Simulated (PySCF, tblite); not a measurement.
# C₆H₉O₂−: a rotation path, then NMR shifts on frames

Aim: move C₆H₉O₂− (`CCC1(C(=O)[O-])CC1`) away from its starting geometry and see how NMR shifts follow the geometry.

Computed with tblite 0.8.0 and PySCF 2.14.0, with density-fitted response routines of our own, on a single molecule in the gas phase. Atoms count from 0, in the outputs and in this text.

## Step 1: The molecule as given

17 atoms, charge -1, multiplicity 1; geometry from: GFN2-xTB.

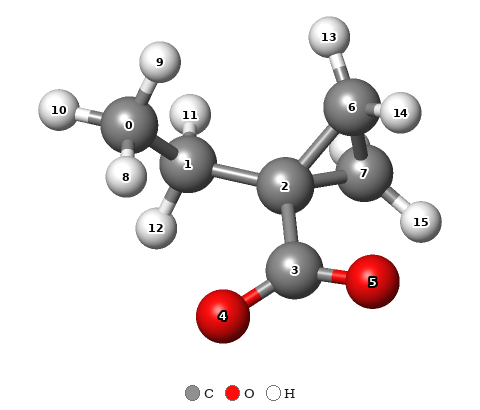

As it starts; carbon grey, oxygen red, hydrogen white, atoms numbered; sticks join atoms by distance.

## Step 2: The rotation path with GFN2-xTB

Job settings and geometry (Å):

```
{"job": {"kind": "neb", "xc": "GFN2-xTB", "basis": "xTB", "atoms": [5, 3, 2, 7], "turn": 120}, "charge": -1, "multiplicity": 1}
C      2.026058    -0.069207     0.238341
C      0.707811     0.391705     0.852407
C     -0.472576    -0.094169     0.040818
C     -0.741505    -1.647970     0.085692
O     -0.055477    -2.287953     0.895675
O     -1.618301    -2.055939    -0.687990
C     -0.801680     0.619722    -1.238333
C     -1.692330     0.778927    -0.046340
H      2.028807    -1.155427     0.211269
H      2.127939     0.307083    -0.779086
H      2.878027     0.275957     0.826888
H      0.691838     1.487356     0.930301
H      0.628319    -0.027583     1.858601
H     -0.192243     1.463500    -1.543579
H     -1.171097     0.013282    -2.052998
H     -2.651249     0.281689    -0.075517
H     -1.699339     1.731058     0.473941
```

With the program's defaults for keys left out, this is: GFN2-xTB climbing-image nudged elastic band, gas phase.

Started as:

```
$ OMP_NUM_THREADS=1 python probes_run.py task.json out
```

The driver reads the jobs from task.json and runs them one after another.

The program printed:

```text
image   E - E0 / eV
  0       0.0000
  1       0.0093
  2       0.0334
  3       0.0667
  4       0.0803
  5       0.0667
  6       0.0476
  7       0.0191
  8      -0.0001
```

The final band, with the dihedral O5–C3–C2–C7:

```csv
image,dihedral (°),energy (eV),energy (kcal/mol)
0,42,0.000,0.0
1,62,0.009,0.2
2,84,0.033,0.8
3,107,0.067,1.5
4,129,0.080,1.9
5,151,0.067,1.5
6,173,0.048,1.1
7,196,0.019,0.4
8,222,0.000,0.0
```

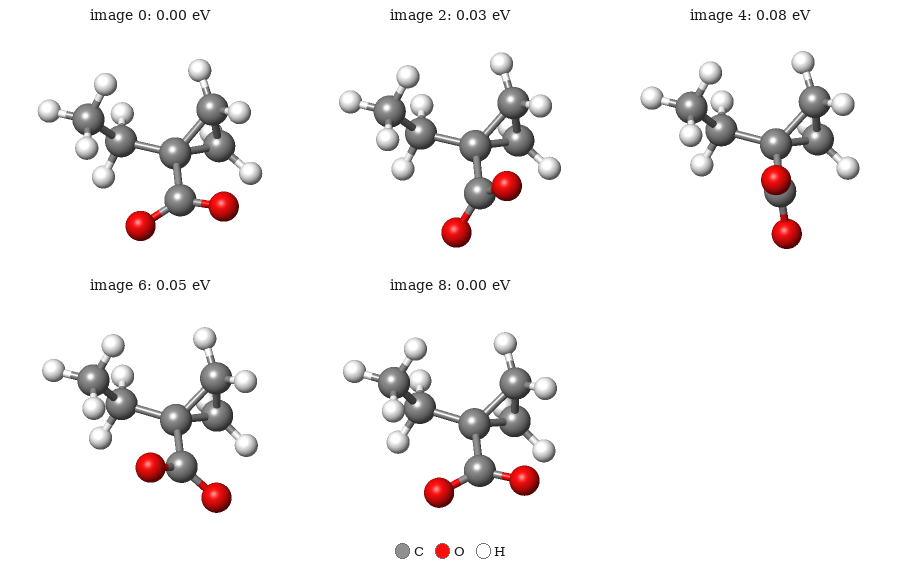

Images along the band.

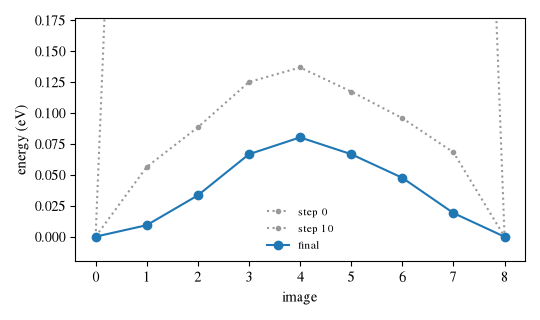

Energy along the band, early and final.

## Step 3: NMR shieldings: image 0, PBE0/pcSseg-1

Job settings and geometry (Å):

```
{"job": {"kind": "nmr", "xc": "PBE0", "basis": "pcSseg-1", "pop": false}, "charge": -1, "multiplicity": 1}
C      2.026100    -0.069200     0.238300
C      0.707800     0.391700     0.852400
C     -0.472600    -0.094200     0.040800
C     -0.741500    -1.648000     0.085700
O     -0.055500    -2.288000     0.895700
O     -1.618300    -2.055900    -0.688000
C     -0.801700     0.619700    -1.238300
C     -1.692300     0.778900    -0.046300
H      2.028800    -1.155400     0.211300
H      2.127900     0.307100    -0.779100
H      2.878000     0.276000     0.826900
H      0.691800     1.487400     0.930300
H      0.628300    -0.027600     1.858600
H     -0.192200     1.463500    -1.543600
H     -1.171100     0.013300    -2.053000
H     -2.651200     0.281700    -0.075500
H     -1.699300     1.731100     0.473900
```

Method: GIAO PBE0/pcSseg-1 NMR shielding, non-relativistic, gas phase.

The program printed:

```text
coarse grid: 14272 points
cycle   1  E = -383.7497147539  dE =  1.219e+00  |g| = 1.100e+00  |ddm| = 3.658e+00
cycle   2  E = -383.4195975284  dE =  3.301e-01  |g| = 1.740e+00  |ddm| = 3.949e+00
cycle   3  E = -383.9867083739  dE = -5.671e-01  |g| = 1.670e-01  |ddm| = 2.970e+00
cycle   4  E = -383.9923802653  dE = -5.672e-03  |g| = 7.012e-02  |ddm| = 2.362e-01
cycle   5  E = -383.9935482318  dE = -1.168e-03  |g| = 1.316e-02  |ddm| = 8.010e-02
cycle   6  E = -383.9935788667  dE = -3.063e-05  |g| = 5.883e-03  |ddm| = 1.540e-02
cycle   7  E = -383.9935846369  dE = -5.770e-06  |g| = 2.561e-03  |ddm| = 6.768e-03
final grid: 138016 points
cycle   8  E = -384.0638388034  dE = -3.295e-05  |g| = 1.372e-02  |ddm| = 3.763e-02
cycle   9  E = -384.0637746836  dE =  6.412e-05  |g| = 2.291e-02  |ddm| = 3.445e-02
cycle  10  E = -384.0638756739  dE = -1.010e-04  |g| = 2.614e-03  |ddm| = 2.206e-02
cycle  11  E = -384.0638770039  dE = -1.330e-06  |g| = 5.359e-04  |ddm| = 2.544e-03
cycle  12  E = -384.0638770486  dE = -4.472e-08  |g| = 2.087e-04  |ddm| = 6.925e-04
cycle  13  E = -384.0638770573  dE = -8.658e-09  |g| = 2.670e-05  |ddm| = 1.967e-04
cycle  14  E = -384.0638770574  dE = -1.468e-10  |g| = 9.379e-06  |ddm| = 4.453e-05
converged SCF energy = -384.0638770574

GIAO shielding tensors (ppm)
atom      isotropic    diamagn.    paramagn.     s11        s22        s33       span
  0 C      171.282     247.858     -76.575    156.743    168.920    188.183     31.440
  1 C      151.266     245.100     -93.834    130.550    152.331    170.917     40.367
  2 C      159.989     255.251     -95.262    123.659    143.189    213.118     89.460
  3 C       14.120     239.234    -225.114    -70.553     48.165     64.749    135.303
  4 O       -0.256     407.698    -407.955   -237.272    -35.622    272.125    509.398
  5 O       38.612     407.006    -368.394   -168.670     -0.391    284.895    453.565
  6 C      176.299     253.454     -77.155    144.047    174.186    210.664     66.617
  7 C      171.040     254.249     -83.210    135.559    173.494    204.066     68.508
  8 H       29.146      30.735      -1.589     23.764     29.803     33.872     10.108
  9 H       31.196      31.916      -0.720     26.215     31.247     36.126      9.911
 10 H       31.381      29.905       1.475     26.791     28.320     39.032     12.241
 11 H       31.659      32.859      -1.200     25.995     31.840     37.141     11.146
 12 H       28.925      31.583      -2.659     25.534     27.408     33.832      8.298
 13 H       32.189      33.625      -1.435     26.903     29.348     40.317     13.414
 14 H       30.893      32.796      -1.903     24.903     28.003     39.773     14.870
 15 H       31.119      32.573      -1.454     24.979     28.450     39.928     14.949
 16 H       32.177      33.441      -1.265     26.410     29.631     40.488     14.079
```

Run time: 70 s. Hardware: 1 thread, shared host.

Shifts follow as δ = σ(reference) − σ, with reference shieldings (ppm) from runs at the same level and on the same kind of geometry: 1H TMS 31.72, 13C TMS 186.9, 17O H2O 336.1. The references are single molecules in the gas phase, so shifts against H2O, NH3, PH3, H3PO4 or CFCl3 are not on the usual liquid scales and can be off by tens of ppm. Each atom is listed at this fixed geometry, with no averaging over motion; a spectrum would average atoms that exchange fast.

```csv
atoms,environment,σ (ppm),δ (ppm)
C3,carboxylate carbon,14.1,172.8
C1,sp3 CH2,151.3,35.7
C2,three-membered-ring carbon,160.0,26.9
C7,three-membered-ring carbon,171.0,15.9
C0,methyl carbon,171.3,15.6
C6,three-membered-ring carbon,176.3,10.6
H12,hydrogen on an sp3 CH2,28.92,2.79
H8,hydrogen on a methyl carbon,29.15,2.57
H14,hydrogen on a three-membered-ring carbon,30.89,0.82
H15,hydrogen on a three-membered-ring carbon,31.12,0.60
H9,hydrogen on a methyl carbon,31.20,0.52
H10,hydrogen on a methyl carbon,31.38,0.34
H11,hydrogen on an sp3 CH2,31.66,0.06
H16,hydrogen on a three-membered-ring carbon,32.18,-0.46
H13,hydrogen on a three-membered-ring carbon,32.19,-0.47
O4,carboxylate oxygen,-0.3,336.3
O5,carboxylate oxygen,38.6,297.5
```

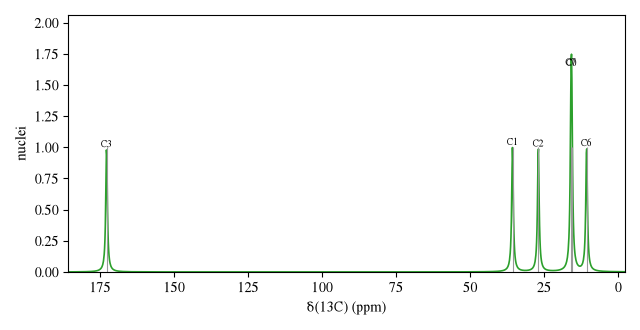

13C lines at the computed shifts, without couplings. Lines are broadened to a width of 0.65 ppm (Lorentzian).

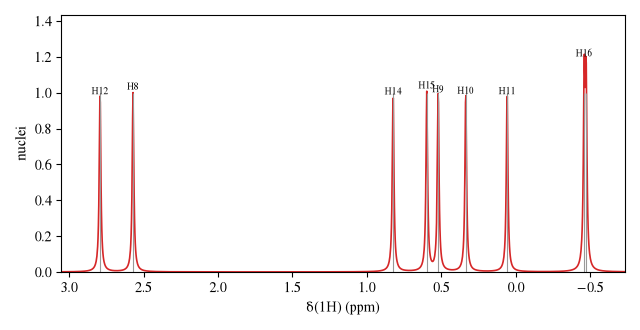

1H lines at the computed shifts, without couplings. Lines are broadened to a width of 0.01 ppm (Lorentzian).

Ring of atoms C2, C6, C7: NICS(0) -43.7, NICS(1) -8.6, NICS(1)zz -24.6 ppm (means of both faces).

In rings of three or four atoms NICS is ruled by the nearby σ bonds, so it says little on aromaticity.

## Step 4: NMR shieldings: image 2, PBE0/pcSseg-1

Job settings and geometry (Å):

```
{"job": {"kind": "nmr", "xc": "PBE0", "basis": "pcSseg-1", "pop": false}, "charge": -1, "multiplicity": 1}
C      2.028000    -0.085200     0.179100
C      0.729400     0.382700     0.831100
C     -0.470100    -0.090000     0.041400
C     -0.729900    -1.651100     0.093300
O     -0.715300    -2.141300     1.230700
O     -0.933100    -2.203100    -0.994500
C     -0.841000     0.640500    -1.211100
C     -1.696200     0.775200     0.014200
H      2.047300    -1.171600     0.141600
H      2.095400     0.291200    -0.841400
H      2.896200     0.264500     0.740100
H      0.731400     1.480100     0.899000
H      0.660700    -0.028500     1.842600
H     -0.252300     1.498500    -1.517900
H     -1.213800     0.037700    -2.026700
H     -2.663400     0.291900     0.019900
H     -1.680500     1.720500     0.548800
```

Level: GIAO PBE0/pcSseg-1 NMR shielding, non-relativistic, gas phase.

The program printed:

```text
coarse grid: 14272 points
cycle   1  E = -383.7439636854  dE =  1.213e+00  |g| = 1.100e+00  |ddm| = 3.665e+00
cycle   2  E = -383.4265991777  dE =  3.174e-01  |g| = 1.723e+00  |ddm| = 3.765e+00
cycle   3  E = -383.9806378033  dE = -5.540e-01  |g| = 1.647e-01  |ddm| = 2.807e+00
cycle   4  E = -383.9861319760  dE = -5.494e-03  |g| = 7.103e-02  |ddm| = 2.379e-01
cycle   5  E = -383.9873183805  dE = -1.186e-03  |g| = 1.489e-02  |ddm| = 7.984e-02
cycle   6  E = -383.9873538540  dE = -3.547e-05  |g| = 7.619e-03  |ddm| = 1.813e-02
cycle   7  E = -383.9873635849  dE = -9.731e-06  |g| = 2.815e-03  |ddm| = 8.229e-03
final grid: 138016 points
cycle   8  E = -384.0579605779  dE = -3.148e-05  |g| = 1.416e-02  |ddm| = 3.739e-02
cycle   9  E = -384.0578894355  dE =  7.114e-05  |g| = 2.396e-02  |ddm| = 3.553e-02
cycle  10  E = -384.0579996486  dE = -1.102e-04  |g| = 2.675e-03  |ddm| = 2.283e-02
cycle  11  E = -384.0580010427  dE = -1.394e-06  |g| = 5.501e-04  |ddm| = 2.496e-03
cycle  12  E = -384.0580010905  dE = -4.779e-08  |g| = 2.010e-04  |ddm| = 5.851e-04
cycle  13  E = -384.0580010989  dE = -8.374e-09  |g| = 2.394e-05  |ddm| = 1.949e-04
cycle  14  E = -384.0580010990  dE = -1.193e-10  |g| = 8.506e-06  |ddm| = 4.060e-05
converged SCF energy = -384.0580010990

GIAO shielding tensors (ppm)
atom      isotropic    diamagn.    paramagn.     s11        s22        s33       span
  0 C      171.099     247.639     -76.539    157.417    168.975    186.907     29.490
  1 C      149.952     244.980     -95.028    128.650    149.144    172.062     43.412
  2 C      155.598     253.730     -98.132    114.272    152.413    200.108     85.836
  3 C       16.053     240.680    -224.627    -71.689     55.307     64.540    136.229
  4 O       18.212     407.339    -389.126   -194.571    -23.700    272.908    467.480
  5 O        1.471     406.490    -405.019   -212.024    -32.222    248.660    460.684
  6 C      176.395     254.278     -77.883    144.149    174.819    210.217     66.068
  7 C      172.116     254.133     -82.017    139.875    174.188    202.285     62.411
  8 H       30.178      30.623      -0.444     25.744     29.677     35.115      9.371
  9 H       30.930      31.734      -0.804     26.128     30.807     35.854      9.726
 10 H       31.278      29.727       1.550     26.558     28.275     39.000     12.442
 11 H       31.747      32.665      -0.918     26.746     31.535     36.960     10.214
 12 H       28.773      31.336      -2.564     24.870     27.636     33.812      8.942
 13 H       32.264      33.832      -1.568     27.071     29.507     40.216     13.145
 14 H       30.790      32.904      -2.114     25.321     27.484     39.564     14.243
 15 H       31.437      32.271      -0.833     25.819     28.454     40.040     14.220
 16 H       32.031      33.307      -1.276     26.721     29.090     40.282     13.560
```

Run time: 69 s. Hardware: 1 thread, shared host.

This run: δ C3 170.9, C1 37.0, C2 31.3, C0 15.8, H12 2.94, H8 1.54 ppm.

[end of part 1 of 2]
